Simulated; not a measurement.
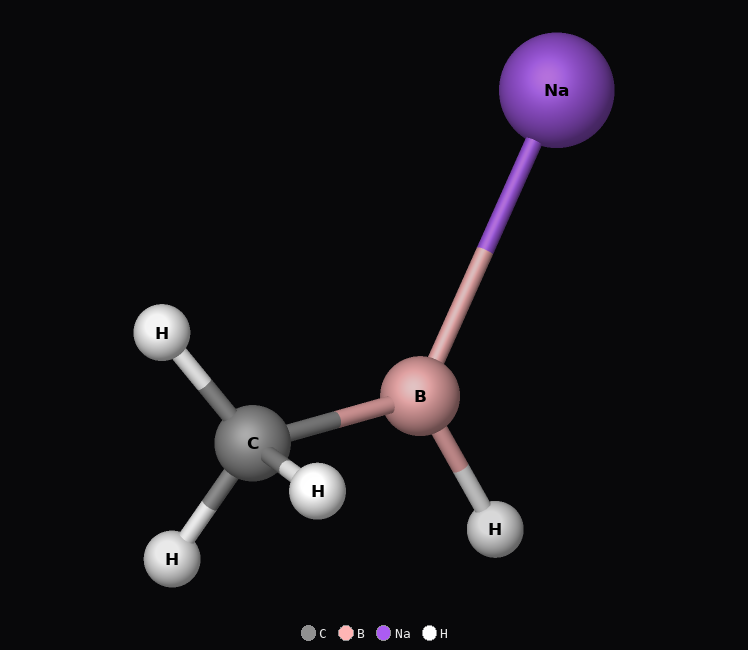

The computed structure is the end point of a PBE0-D4/def2-TZVP optimisation. No frequency run is at hand to confirm it as a minimum. Method: RKS PBE0-D4/def2-TZVPP.

**Estimate the HOMO energy (Kohn–Sham orbital).**

−4.26 eV.

**Estimate the dispersion correction.**

−7.2 kJ/mol.

**What is the HOMO–LUMO gap?**

3.12 eV.

The PBE0-D4/def2-TZVPP run behind this (7 atoms in its input) took 1.4 s on 2 threads of Arm Neoverse V2. The host was shared with other jobs. The program was a development build.
